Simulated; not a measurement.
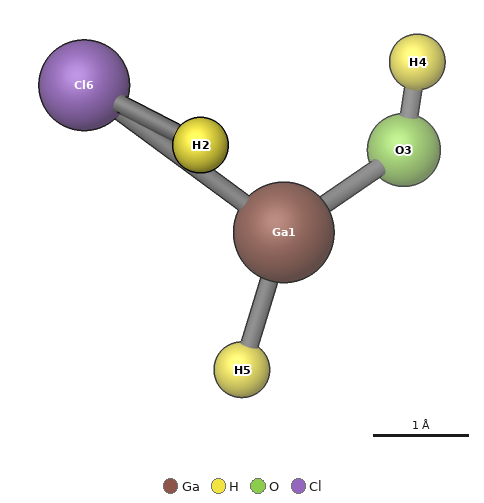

**Figure 1.** The input geometry (ball-and-stick view, seen at a tilt; atoms are numbered from 1 in the order of the input). Sticks mark near contacts. Bond lengths as drawn: Cl–Ga 2.65 Å, Cl–H 1.59 Å, Ga–H 1.57 Å, Ga–O 1.80 Å and H–O 0.98 Å.

**GaH₃ClO: molecular dynamics (part 1 of 5)**

The run: molecular dynamics of GaH₃ClO, multiplicity 2. Method and program: UKS PBE/def2-SVP.

It belongs to a series of runs on one base structure; here: dynamics from the highest image of the converged band. Figures and captions count atoms from 1; the log counts them from 0 in places.

## What the program printed
```
Engine: dft, x86_64-unknown-linux-gnu
Functional definition: PBE
  parameter kappa = 0.804
  parameter beta = 0.06672455060314922
  exchange = pbe_x(kappa = kappa, mu = beta*pi^2/3)
  correlation = pbe_c(beta = beta)
867 factors; their error is unknown
mean field evaluation 1: about -66961.2542 eV, gradient 4.6e1 eV
mean field evaluation 2: about -66847.8582 eV, gradient 1.4e2 eV
mean field evaluation 4: about -66967.6236 eV, gradient 1.5e1 eV
mean field evaluation 8: about -66968.4337 eV, gradient 1.4e-1 eV
mean field evaluation 16: about -66968.3956 eV, gradient 9.4e-5 eV
mean field -66968.39560603 eV, -2461.0431457127 hartree, gradient 3.1e-5 eV, S^2 0.751194; 0 other end points of the search recorded, 0 dependent functions left out
the calculation of the forces begins
reference -66968.39564309 eV, -2461.0431470746 hartree; 30, 29 occupied and 49, 50 virtual orbitals, 867 factors
md step     0: t =     0.00 fs  T =   300.0 K  F+E_penalty+E_count = -66968.39560603 eV  E_kin = 0.155112 eV  conserved = -66968.24049403 eV  (29 SCF iters)
these checks for a lower state are left out or cut short: starts, cluster_reference, orbital_swaps, neighbouring_geometries, increment
867 factors; their error is unknown
mean field -66968.38801370 eV, -2461.0428666999 hartree, gradient 4.5e-5 eV, S^2 0.751197; 0 other end points of the search recorded, 0 dependent functions left out
the calculation of the forces begins
reference -66968.38805084 eV, -2461.0428680645 hartree; 30, 29 occupied and 49, 50 virtual orbitals, 867 factors
md step     1: t =     0.50 fs  T =   285.9 K  F+E_penalty+E_count = -66968.38801370 eV  E_kin = 0.147836 eV  conserved = -66968.24017736 eV  (28 SCF iters)
[... from here on the SCF iterations and repeated set-up lines of each step are left out, up to the last step ...]
md step     2: t =     1.00 fs  T =   251.5 K  F+E_penalty+E_count = -66968.36971012 eV  E_kin = 0.130052 eV  conserved = -66968.23965831 eV  (27 SCF iters)
md step     3: t =     1.50 fs  T =   211.5 K  F+E_penalty+E_count = -66968.34851355 eV  E_kin = 0.109349 eV  conserved = -66968.23916464 eV  (29 SCF iters)
md step     4: t =     2.00 fs  T =   180.4 K  F+E_penalty+E_count = -66968.33210499 eV  E_kin = 0.093268 eV  conserved = -66968.23883738 eV  (29 SCF iters)
md step     5: t =     2.50 fs  T =   168.1 K  F+E_penalty+E_count = -66968.32566668 eV  E_kin = 0.086925 eV  conserved = -66968.23874202 eV  (29 SCF iters)
md step     6: t =     3.00 fs  T =   177.6 K  F+E_penalty+E_count = -66968.33071898 eV  E_kin = 0.091824 eV  conserved = -66968.23889488 eV  (29 SCF iters)
md step     7: t =     3.50 fs  T =   204.1 K  F+E_penalty+E_count = -66968.34482427 eV  E_kin = 0.105552 eV  conserved = -66968.23927205 eV  (28 SCF iters)
md step     8: t =     4.00 fs  T =   236.4 K  F+E_penalty+E_count = -66968.36204407 eV  E_kin = 0.122253 eV  conserved = -66968.23979092 eV  (28 SCF iters)
md step     9: t =     4.50 fs  T =   259.4 K  F+E_penalty+E_count = -66968.37439344 eV  E_kin = 0.134112 eV  conserved = -66968.24028133 eV  (28 SCF iters)
md step    10: t =     5.00 fs  T =   259.5 K  F+E_penalty+E_count = -66968.37464450 eV  E_kin = 0.134155 eV  conserved = -66968.24048902 eV  (28 SCF iters)
md step    11: t =     5.50 fs  T =   232.2 K  F+E_penalty+E_count = -66968.36023805 eV  E_kin = 0.120049 eV  conserved = -66968.24018870 eV  (28 SCF iters)
md step    12: t =     6.00 fs  T =   187.6 K  F+E_penalty+E_count = -66968.33643997 eV  E_kin = 0.097021 eV  conserved = -66968.23941893 eV  (28 SCF iters)
md step    13: t =     6.50 fs  T =   148.3 K  F+E_penalty+E_count = -66968.31532962 eV  E_kin = 0.076696 eV  conserved = -66968.23863384 eV  (28 SCF iters)
md step    14: t =     7.00 fs  T =   136.1 K  F+E_penalty+E_count = -66968.30881825 eV  E_kin = 0.070384 eV  conserved = -66968.23843411 eV  (29 SCF iters)
md step    15: t =     7.50 fs  T =   156.5 K  F+E_penalty+E_count = -66968.31989299 eV  E_kin = 0.080903 eV  conserved = -66968.23898953 eV  (29 SCF iters)
md step    16: t =     8.00 fs  T =   194.1 K  F+E_penalty+E_count = -66968.34018860 eV  E_kin = 0.100335 eV  conserved = -66968.23985313 eV  (29 SCF iters)
md step    17: t =     8.50 fs  T =   224.3 K  F+E_penalty+E_count = -66968.35642364 eV  E_kin = 0.115996 eV  conserved = -66968.24042802 eV  (29 SCF iters)
md step    18: t =     9.00 fs  T =   229.8 K  F+E_penalty+E_count = -66968.35927305 eV  E_kin = 0.118813 eV  conserved = -66968.24045978 eV  (28 SCF iters)
md step    19: t =     9.50 fs  T =   207.9 K  F+E_penalty+E_count = -66968.34754673 eV  E_kin = 0.107476 eV  conserved = -66968.24007120 eV  (28 SCF iters)
md step    20: t =    10.00 fs  T =   168.6 K  F+E_penalty+E_count = -66968.32672299 eV  E_kin = 0.087196 eV  conserved = -66968.23952676 eV  (30 SCF iters)
md step    21: t =    10.50 fs  T =   127.6 K  F+E_penalty+E_count = -66968.30503228 eV  E_kin = 0.065984 eV  conserved = -66968.23904826 eV  (29 SCF iters)
md step    22: t =    11.00 fs  T =    99.0 K  F+E_penalty+E_count = -66968.28992872 eV  E_kin = 0.051165 eV  conserved = -66968.23876338 eV  (29 SCF iters)
md step    23: t =    11.50 fs  T =    91.3 K  F+E_penalty+E_count = -66968.28592327 eV  E_kin = 0.047198 eV  conserved = -66968.23872555 eV  (28 SCF iters)
md step    24: t =    12.00 fs  T =   105.8 K  F+E_penalty+E_count = -66968.29361778 eV  E_kin = 0.054677 eV  conserved = -66968.23894038 eV  (29 SCF iters)
md step    25: t =    12.50 fs  T =   135.8 K  F+E_penalty+E_count = -66968.30960066 eV  E_kin = 0.070232 eV  conserved = -66968.23936897 eV  (28 SCF iters)
md step    26: t =    13.00 fs  T =   168.8 K  F+E_penalty+E_count = -66968.32716107 eV  E_kin = 0.087256 eV  conserved = -66968.23990532 eV  (28 SCF iters)
md step    27: t =    13.50 fs  T =   189.1 K  F+E_penalty+E_count = -66968.33811916 eV  E_kin = 0.097769 eV  conserved = -66968.24035001 eV  (28 SCF iters)
md step    28: t =    14.00 fs  T =   184.9 K  F+E_penalty+E_count = -66968.33604529 eV  E_kin = 0.095607 eV  conserved = -66968.24043834 eV  (28 SCF iters)
md step    29: t =    14.50 fs  T =   155.2 K  F+E_penalty+E_count = -66968.32025472 eV  E_kin = 0.080263 eV  conserved = -66968.23999206 eV  (28 SCF iters)
md step    30: t =    15.00 fs  T =   114.1 K  F+E_penalty+E_count = -66968.29817007 eV  E_kin = 0.059007 eV  conserved = -66968.23916321 eV  (28 SCF iters)
md step    31: t =    15.50 fs  T =    85.4 K  F+E_penalty+E_count = -66968.28263273 eV  E_kin = 0.044139 eV  conserved = -66968.23849420 eV  (28 SCF iters)
md step    32: t =    16.00 fs  T =    87.5 K  F+E_penalty+E_count = -66968.28373637 eV  E_kin = 0.045218 eV  conserved = -66968.23851849 eV  (29 SCF iters)
md step    33: t =    16.50 fs  T =   119.7 K  F+E_penalty+E_count = -66968.30111165 eV  E_kin = 0.061892 eV  conserved = -66968.23922002 eV  (29 SCF iters)
md step    34: t =    17.00 fs  T =   162.7 K  F+E_penalty+E_count = -66968.32415754 eV  E_kin = 0.084107 eV  conserved = -66968.24005095 eV  (27 SCF iters)
md step    35: t =    17.50 fs  T =   192.4 K  F+E_penalty+E_count = -66968.33997572 eV  E_kin = 0.099494 eV  conserved = -66968.24048143 eV  (28 SCF iters)
md step    36: t =    18.00 fs  T =   195.3 K  F+E_penalty+E_count = -66968.34136482 eV  E_kin = 0.100986 eV  conserved = -66968.24037875 eV  (28 SCF iters)
md step    37: t =    18.50 fs  T =   172.7 K  F+E_penalty+E_count = -66968.32922940 eV  E_kin = 0.089301 eV  conserved = -66968.23992831 eV  (27 SCF iters)
md step    38: t =    19.00 fs  T =   136.7 K  F+E_penalty+E_count = -66968.31009455 eV  E_kin = 0.070702 eV  conserved = -66968.23939267 eV  (28 SCF iters)
md step    39: t =    19.50 fs  T =   102.9 K  F+E_penalty+E_count = -66968.29214413 eV  E_kin = 0.053180 eV  conserved = -66968.23896425 eV  (29 SCF iters)
md step    40: t =    20.00 fs  T =    83.8 K  F+E_penalty+E_count = -66968.28209739 eV  E_kin = 0.043353 eV  conserved = -66968.23874429 eV  (29 SCF iters)
md step    41: t =    20.50 fs  T =    86.4 K  F+E_penalty+E_count = -66968.28345471 eV  E_kin = 0.044685 eV  conserved = -66968.23876933 eV  (29 SCF iters)
md step    42: t =    21.00 fs  T =   109.8 K  F+E_penalty+E_count = -66968.29582162 eV  E_kin = 0.056788 eV  conserved = -66968.23903385 eV  (30 SCF iters)
md step    43: t =    21.50 fs  T =   146.1 K  F+E_penalty+E_count = -66968.31500635 eV  E_kin = 0.075518 eV  conserved = -66968.23948792 eV  (28 SCF iters)
md step    44: t =    22.00 fs  T =   181.6 K  F+E_penalty+E_count = -66968.33391681 eV  E_kin = 0.093903 eV  conserved = -66968.24001392 eV  (28 SCF iters)
md step    45: t =    22.50 fs  T =   201.5 K  F+E_penalty+E_count = -66968.34456467 eV  E_kin = 0.104159 eV  conserved = -66968.24040608 eV  (28 SCF iters)
md step    46: t =    23.00 fs  T =   195.2 K  F+E_penalty+E_count = -66968.34135082 eV  E_kin = 0.100937 eV  conserved = -66968.24041378 eV  (27 SCF iters)
md step    47: t =    23.50 fs  T =   164.2 K  F+E_penalty+E_count = -66968.32480344 eV  E_kin = 0.084899 eV  conserved = -66968.23990415 eV  (28 SCF iters)
md step    48: t =    24.00 fs  T =   124.1 K  F+E_penalty+E_count = -66968.30323706 eV  E_kin = 0.064152 eV  conserved = -66968.23908544 eV  (28 SCF iters)
md step    49: t =    24.50 fs  T =    98.2 K  F+E_penalty+E_count = -66968.28927787 eV  E_kin = 0.050774 eV  conserved = -66968.23850435 eV  (29 SCF iters)
md step    50: t =    25.00 fs  T =   102.7 K  F+E_penalty+E_count = -66968.29169645 eV  E_kin = 0.053078 eV  conserved = -66968.23861817 eV  (29 SCF iters)
md step    51: t =    25.50 fs  T =   134.4 K  F+E_penalty+E_count = -66968.30879707 eV  E_kin = 0.069467 eV  conserved = -66968.23932992 eV  (29 SCF iters)
md step    52: t =    26.00 fs  T =   173.5 K  F+E_penalty+E_count = -66968.32979635 eV  E_kin = 0.089702 eV  conserved = -66968.24009402 eV  (29 SCF iters)
md step    53: t =    26.50 fs  T =   197.9 K  F+E_penalty+E_count = -66968.34275355 eV  E_kin = 0.102308 eV  conserved = -66968.24044507 eV  (28 SCF iters)
md step    54: t =    27.00 fs  T =   196.0 K  F+E_penalty+E_count = -66968.34166366 eV  E_kin = 0.101365 eV  conserved = -66968.24029893 eV  (28 SCF iters)
md step    55: t =    27.50 fs  T =   170.7 K  F+E_penalty+E_count = -66968.32812603 eV  E_kin = 0.088279 eV  conserved = -66968.23984663 eV  (28 SCF iters)
md step    56: t =    28.00 fs  T =   134.2 K  F+E_penalty+E_count = -66968.30872807 eV  E_kin = 0.069395 eV  conserved = -66968.23933285 eV  (28 SCF iters)
md step    57: t =    28.50 fs  T =   101.3 K  F+E_penalty+E_count = -66968.29132422 eV  E_kin = 0.052392 eV  conserved = -66968.23893237 eV  (28 SCF iters)
md step    58: t =    29.00 fs  T =    84.0 K  F+E_penalty+E_count = -66968.28218840 eV  E_kin = 0.043452 eV  conserved = -66968.23873611 eV  (28 SCF iters)
md step    59: t =    29.50 fs  T =    88.3 K  F+E_penalty+E_count = -66968.28443503 eV  E_kin = 0.045658 eV  conserved = -66968.23877658 eV  (26 SCF iters)
md step    60: t =    30.00 fs  T =   112.9 K  F+E_penalty+E_count = -66968.29742008 eV  E_kin = 0.058373 eV  conserved = -66968.23904732 eV  (27 SCF iters)
md step    61: t =    30.50 fs  T =   149.6 K  F+E_penalty+E_count = -66968.31686215 eV  E_kin = 0.077363 eV  conserved = -66968.23949895 eV  (28 SCF iters)
md step    62: t =    31.00 fs  T =   185.1 K  F+E_penalty+E_count = -66968.33573655 eV  E_kin = 0.095721 eV  conserved = -66968.24001509 eV  (27 SCF iters)
md step    63: t =    31.50 fs  T =   204.7 K  F+E_penalty+E_count = -66968.34625515 eV  E_kin = 0.105861 eV  conserved = -66968.24039373 eV  (26 SCF iters)
md step    64: t =    32.00 fs  T =   198.6 K  F+E_penalty+E_count = -66968.34308866 eV  E_kin = 0.102698 eV  conserved = -66968.24039039 eV  (30 SCF iters)
md step    65: t =    32.50 fs  T =   168.5 K  F+E_penalty+E_count = -66968.32700047 eV  E_kin = 0.087121 eV  conserved = -66968.23987933 eV  (27 SCF iters)
md step    66: t =    33.00 fs  T =   130.2 K  F+E_penalty+E_count = -66968.30639418 eV  E_kin = 0.067324 eV  conserved = -66968.23907020 eV  (27 SCF iters)
md step    67: t =    33.50 fs  T =   107.0 K  F+E_penalty+E_count = -66968.29380602 eV  E_kin = 0.055303 eV  conserved = -66968.23850254 eV  (28 SCF iters)
md step    68: t =    34.00 fs  T =   114.5 K  F+E_penalty+E_count = -66968.29782755 eV  E_kin = 0.059203 eV  conserved = -66968.23862464 eV  (29 SCF iters)
md step    69: t =    34.50 fs  T =   149.5 K  F+E_penalty+E_count = -66968.31662273 eV  E_kin = 0.077285 eV  conserved = -66968.23933807 eV  (28 SCF iters)
md step    70: t =    35.00 fs  T =   191.9 K  F+E_penalty+E_count = -66968.33934483 eV  E_kin = 0.099243 eV  conserved = -66968.24010218 eV  (28 SCF iters)
md step    71: t =    35.50 fs  T =   219.6 K  F+E_penalty+E_count = -66968.35401849 eV  E_kin = 0.113564 eV  conserved = -66968.24045470 eV  (28 SCF iters)
md step    72: t =    36.00 fs  T =   221.0 K  F+E_penalty+E_count = -66968.35459770 eV  E_kin = 0.114288 eV  conserved = -66968.24031019 eV  (28 SCF iters)
md step    73: t =    36.50 fs  T =   198.8 K  F+E_penalty+E_count = -66968.34265189 eV  E_kin = 0.102795 eV  conserved = -66968.23985734 eV  (28 SCF iters)
md step    74: t =    37.00 fs  T =   165.2 K  F+E_penalty+E_count = -66968.32477958 eV  E_kin = 0.085440 eV  conserved = -66968.23934003 eV  (28 SCF iters)
md step    75: t =    37.50 fs  T =   135.3 K  F+E_penalty+E_count = -66968.30889470 eV  E_kin = 0.069960 eV  conserved = -66968.23893426 eV  (29 SCF iters)
md step    76: t =    38.00 fs  T =   121.1 K  F+E_penalty+E_count = -66968.30135900 eV  E_kin = 0.062626 eV  conserved = -66968.23873286 eV  (29 SCF iters)
md step    77: t =    38.50 fs  T =   128.8 K  F+E_penalty+E_count = -66968.30537001 eV  E_kin = 0.066599 eV  conserved = -66968.23877061 eV  (29 SCF iters)
md step    78: t =    39.00 fs  T =   157.2 K  F+E_penalty+E_count = -66968.32032404 eV  E_kin = 0.081281 eV  conserved = -66968.23904330 eV  (29 SCF iters)
md step    79: t =    39.50 fs  T =   198.0 K  F+E_penalty+E_count = -66968.34190044 eV  E_kin = 0.102397 eV  conserved = -66968.23950306 eV  (28 SCF iters)
md step    80: t =    40.00 fs  T =   237.7 K  F+E_penalty+E_count = -66968.36293268 eV  E_kin = 0.122898 eV  conserved = -66968.24003458 eV  (28 SCF iters)
md step    81: t =    40.50 fs  T =   261.0 K  F+E_penalty+E_count = -66968.37539226 eV  E_kin = 0.134963 eV  conserved = -66968.24042884 eV  (28 SCF iters)
md step    82: t =    41.00 fs  T =   257.7 K  F+E_penalty+E_count = -66968.37368961 eV  E_kin = 0.133256 eV  conserved = -66968.24043403 eV  (28 SCF iters)
md step    83: t =    41.50 fs  T =   229.2 K  F+E_penalty+E_count = -66968.35842738 eV  E_kin = 0.118511 eV  conserved = -66968.23991672 eV  (28 SCF iters)
md step    84: t =    42.00 fs  T =   191.4 K  F+E_penalty+E_count = -66968.33804545 eV  E_kin = 0.098952 eV  conserved = -66968.23909382 eV  (28 SCF iters)
md step    85: t =    42.50 fs  T =   167.7 K  F+E_penalty+E_count = -66968.32523392 eV  E_kin = 0.086714 eV  conserved = -66968.23852008 eV  (29 SCF iters)
md step    86: t =    43.00 fs  T =   174.1 K  F+E_penalty+E_count = -66968.32864337 eV  E_kin = 0.089992 eV  conserved = -66968.23865179 eV  (30 SCF iters)
md step    87: t =    43.50 fs  T =   206.8 K  F+E_penalty+E_count = -66968.34630729 eV  E_kin = 0.106931 eV  conserved = -66968.23937584 eV  (27 SCF iters)
md step    88: t =    44.00 fs  T =   245.9 K  F+E_penalty+E_count = -66968.36726611 eV  E_kin = 0.127135 eV  conserved = -66968.24013109 eV  (27 SCF iters)
md step    89: t =    44.50 fs  T =   269.4 K  F+E_penalty+E_count = -66968.37972575 eV  E_kin = 0.139272 eV  conserved = -66968.24045397 eV  (28 SCF iters)
md step    90: t =    45.00 fs  T =   266.6 K  F+E_penalty+E_count = -66968.37813134 eV  E_kin = 0.137856 eV  conserved = -66968.24027531 eV  (27 SCF iters)
md step    91: t =    45.50 fs  T =   241.4 K  F+E_penalty+E_count = -66968.36461233 eV  E_kin = 0.124811 eV  conserved = -66968.23980158 eV  (28 SCF iters)
md step    92: t =    46.00 fs  T =   206.6 K  F+E_penalty+E_count = -66968.34612458 eV  E_kin = 0.106839 eV  conserved = -66968.23928552 eV  (27 SCF iters)
md step    93: t =    46.50 fs  T =   177.3 K  F+E_penalty+E_count = -66968.33059054 eV  E_kin = 0.091688 eV  conserved = -66968.23890286 eV  (26 SCF iters)
md step    94: t =    47.00 fs  T =   164.9 K  F+E_penalty+E_count = -66968.32402383 eV  E_kin = 0.085282 eV  conserved = -66968.23874155 eV  (28 SCF iters)
md step    95: t =    47.50 fs  T =   174.4 K  F+E_penalty+E_count = -66968.32899220 eV  E_kin = 0.090163 eV  conserved = -66968.23882967 eV  (28 SCF iters)
md step    96: t =    48.00 fs  T =   203.0 K  F+E_penalty+E_count = -66968.34409721 eV  E_kin = 0.104943 eV  conserved = -66968.23915411 eV  (28 SCF iters)
md step    97: t =    48.50 fs  T =   240.9 K  F+E_penalty+E_count = -66968.36421866 eV  E_kin = 0.124566 eV  conserved = -66968.23965275 eV  (26 SCF iters)
md step    98: t =    49.00 fs  T =   273.6 K  F+E_penalty+E_count = -66968.38162990 eV  E_kin = 0.141443 eV  conserved = -66968.24018660 eV  (27 SCF iters)
md step    99: t =    49.50 fs  T =   285.9 K  F+E_penalty+E_count = -66968.38834946 eV  E_kin = 0.147827 eV  conserved = -66968.24052248 eV  (26 SCF iters)
md step   100: t =    50.00 fs  T =   269.6 K  F+E_penalty+E_count = -66968.37981949 eV  E_kin = 0.139419 eV  conserved = -66968.24040056 eV  (26 SCF iters)
md step   101: t =    50.50 fs  T =   230.1 K  F+E_penalty+E_count = -66968.35869866 eV  E_kin = 0.118960 eV  conserved = -66968.23973846 eV  (28 SCF iters)
md step   102: t =    51.00 fs  T =   187.3 K  F+E_penalty+E_count = -66968.33567744 eV  E_kin = 0.096821 eV  conserved = -66968.23885625 eV  (28 SCF iters)
md step   103: t =    51.50 fs  T =   166.2 K  F+E_penalty+E_count = -66968.32433365 eV  E_kin = 0.085956 eV  conserved = -66968.23837718 eV  (28 SCF iters)
md step   104: t =    52.00 fs  T =   180.3 K  F+E_penalty+E_count = -66968.33190464 eV  E_kin = 0.093219 eV  conserved = -66968.23868550 eV  (28 SCF iters)
md step   105: t =    52.50 fs  T =   220.9 K  F+E_penalty+E_count = -66968.35375704 eV  E_kin = 0.114239 eV  conserved = -66968.23951788 eV  (28 SCF iters)
md step   106: t =    53.00 fs  T =   264.8 K  F+E_penalty+E_count = -66968.37716141 eV  E_kin = 0.136911 eV  conserved = -66968.24024993 eV  (28 SCF iters)
md step   107: t =    53.50 fs  T =   290.1 K  F+E_penalty+E_count = -66968.39045352 eV  E_kin = 0.149976 eV  conserved = -66968.24047760 eV  (28 SCF iters)
md step   108: t =    54.00 fs  T =   288.5 K  F+E_penalty+E_count = -66968.38935779 eV  E_kin = 0.149140 eV  conserved = -66968.24021742 eV  (29 SCF iters)
md step   109: t =    54.50 fs  T =   265.9 K  F+E_penalty+E_count = -66968.37719113 eV  E_kin = 0.137476 eV  conserved = -66968.23971549 eV  (29 SCF iters)
md step   110: t =    55.00 fs  T =   236.2 K  F+E_penalty+E_count = -66968.36135338 eV  E_kin = 0.122134 eV  conserved = -66968.23921971 eV  (29 SCF iters)
md step   111: t =    55.50 fs  T =   213.9 K  F+E_penalty+E_count = -66968.34947298 eV  E_kin = 0.110587 eV  conserved = -66968.23888574 eV  (29 SCF iters)
md step   112: t =    56.00 fs  T =   208.9 K  F+E_penalty+E_count = -66968.34681367 eV  E_kin = 0.108029 eV  conserved = -66968.23878451 eV  (28 SCF iters)
md step   113: t =    56.50 fs  T =   224.5 K  F+E_penalty+E_count = -66968.35501984 eV  E_kin = 0.116092 eV  conserved = -66968.23892819 eV  (29 SCF iters)
md step   114: t =    57.00 fs  T =   256.4 K  F+E_penalty+E_count = -66968.37183527 eV  E_kin = 0.132544 eV  conserved = -66968.23929147 eV  (29 SCF iters)
md step   115: t =    57.50 fs  T =   293.6 K  F+E_penalty+E_count = -66968.39157879 eV  E_kin = 0.151786 eV  conserved = -66968.23979296 eV  (29 SCF iters)
md step   116: t =    58.00 fs  T =   321.7 K  F+E_penalty+E_count = -66968.40657871 eV  E_kin = 0.166311 eV  conserved = -66968.24026754 eV  (28 SCF iters)
md step   117: t =    58.50 fs  T =   327.7 K  F+E_penalty+E_count = -66968.40990239 eV  E_kin = 0.169435 eV  conserved = -66968.24046706 eV  (27 SCF iters)
```

Time and hardware: the PBE/def2-SVP dynamics run behind this (6 atoms in its input) took 3.1 min of wall time on 2 threads of Intel Xeon Platinum 8488C (Sapphire Rapids), with a peak memory of 0.18 GiB. The command was `dft run input.yaml --threads 2 --pin off --max-ram 3072MiB --backend cpu --events-out ev --progress --plain --runs-dir out`. The host was shared, so the time is rough. The program was a development build.
